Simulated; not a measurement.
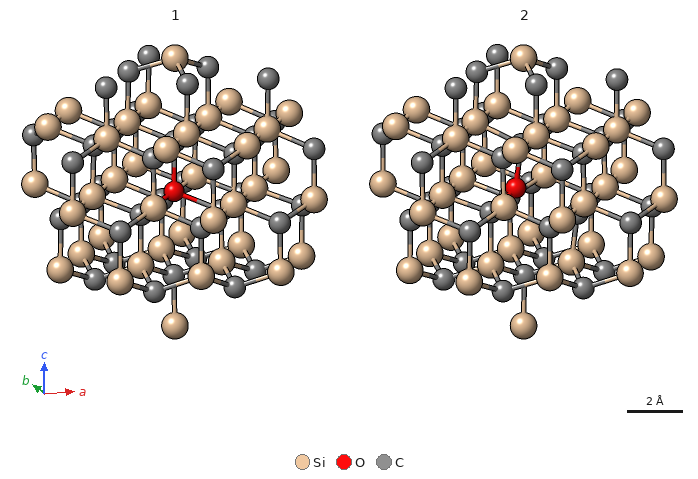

Two geometries of a defect cell of composition Si₄₇OC₄₈ (cell charge +1), drawn at one scale. One is the start of a relaxation, the other its converged end. The picture is a ball-and-stick view of the atoms within 5.8 Å of the atom that moves most (axes of the cell of the calculation (origin shifted)), seen slightly off an axis.

Computed with DFT, PBEsol, PAW, plane waves. Settings: plane-wave cutoff 420 eV; k-point mesh 1 × 1 × 1; mesh shifted by (0.25, 0.25, 0.25); collinear spin; atoms relaxed in a fixed cell; force threshold 0.03 eV/Å; at most 80 steps.

Which of the two is the end point?

Structure 2 is the relaxed one. The atoms of the start lie slightly off their symmetric places, so part of the fall in energy undoes that. The largest moves, 0.30 Å, are those of O and C atoms. Largest moves by element: O 0.30 Å, C 0.30 Å, Si 0.11 Å. The lattice vectors keep their values. Some distances before and after: C–O 1.892 → 2.490 Å, C–O 1.882 → 1.667 Å, C–O 1.853 → 1.653 Å, C–O 1.864 → 1.675 Å. Among the angles between lasting bonds that change: C–Si–C 113.0° → 101.5°, Si–C–Si 106.5° → 115.5°, C–Si–C 107.6° → 115.4°. After 11 geometry steps the energy has fallen by 2.226 eV per cell of the calculation. Largest force component: 2.3 eV/Å at the start, 0.015 eV/Å at the end. Cost: 10 s on 1 × NVIDIA GB200 with 8 threads of Arm Neoverse-V2, peak memory 2 GiB.

Limits of the set-up: the cell is charged, on a uniform background, and energies carry no finite-size correction.
